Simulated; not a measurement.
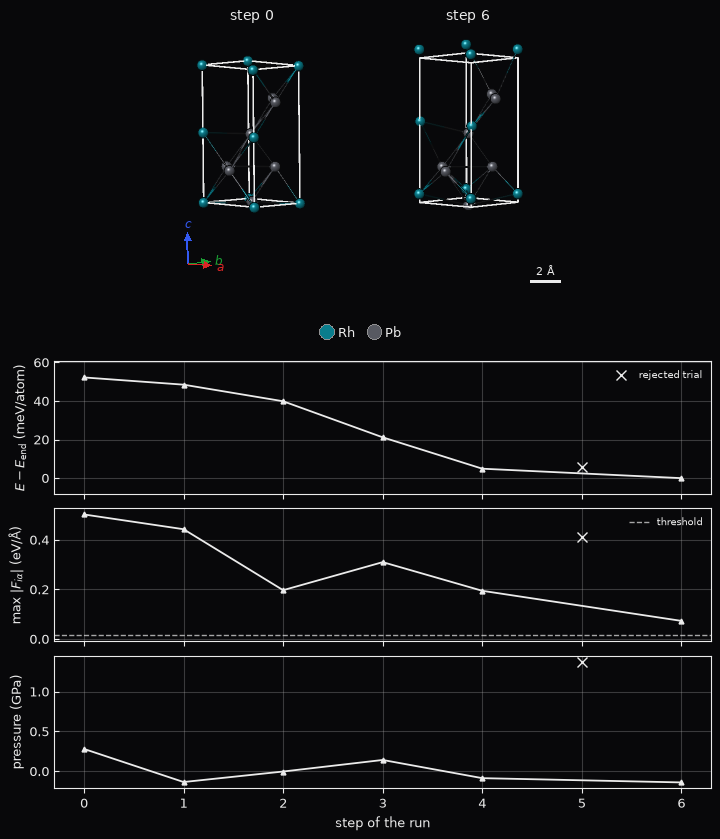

First and last geometry of a relaxation of a crystal of RhPb3 (built on the Cu3Au (L1_2)_221 type) (coarse preliminary run), with the history of the run. The picture is a ball-and-stick view of the cell of the calculation, seen from a free direction.

All numbers below come from DFT PBE, scalar-relativistic, plane waves, PAW.

The input:
```yaml
crystal:
  lattice:
    - [4.694051198, -0.0872217437, -0.0334916152]
    - [-0.0872217437, 4.6627673079, -0.0387444699]
    - [-0.0669832303, -0.0774889397, 9.3068087909]
  atoms:
    - { symbol: Rh, position: [-0.006778988, 0.0150975937, 0.5058046193] }
    - { symbol: Rh, position: [0.0052697924, -0.0050064409, -0.0022842763] }
    - { symbol: Pb, position: [0.0115892662, 0.4975496904, 0.2474394224] }
    - { symbol: Pb, position: [-0.018435258, 0.5066700718, 0.7469942916] }
    - { symbol: Pb, position: [0.5240821533, -0.0069916806, 0.248147056] }
    - { symbol: Pb, position: [0.4933457591, -0.0091310357, 0.7460503201] }
    - { symbol: Pb, position: [0.4935781106, 0.5072916924, 0.0068247317] }
    - { symbol: Pb, position: [0.4973491644, 0.4945201089, 0.5010238351] }
basis:
  ecutwfc: 420
kpoints:
  mp_grid: { grid: [6, 6, 4] }
hamiltonian:
  xc: pbe
scf:
  occupations: { method: gaussian, width: 0.1 }
output:
  forces: true
  stress: true
  eigenvalues: true
relax:
  adjacent_minimum: "off"
  f_tol: 0.015
  max_steps: 120
  cell: { stress_tol: 0.15 }
```

Launched with:
```bash
dft run input.yaml --threads 1 --pin off --max-ram 2560MiB --backend cpu --events-out ev --progress --plain --runs-dir out
```

What do the curves and the structures tell?

The run was cut off at its time limit before the relaxation converged, so the last structure is only a point on the way. The atom that moves furthest relative to the cell is Rh2 (0.62 Å along [1 −1 3]). By element the largest moves are Rh 0.62 Å, Pb 0.28 Å. Cell: a 4.695 → 4.705 Å (+0.2 %), b 4.664 → 4.706 Å (+0.9 %), c 9.307 → 9.762 Å (+4.9 %), α 90.9° → 89.4°, β 90.8° → 90.7°, γ 92.1° → 90.3°. Volume +6.1 %. Among the contacts that change: Rh1–Pb3 3.383 → 4.240 Å, Rh2–Pb4 3.369 → 4.131 Å, Rh2–Pb6 3.332 → 4.070 Å, Rh1–Pb5 3.486 → 4.173 Å. The space group stays P1 (No. 1). After 5 accepted moves (6 points after the start) the energy has fallen by 52.2 meV per atom. The largest force component goes from 0.5 to 0.073 eV/Å. Pressure: 0.28 GPa at the start and −0.14 GPa at the end. The line search rejected the trial step at point 5 of the run.

Time and hardware: the PBE cell relaxation behind this (8 atoms in its input) was stopped at its time limit after 13 min of wall time on one thread of Intel Xeon Platinum 8375C (Ice Lake), with a peak memory of 1 GiB. The host was shared, and the program was a development build.
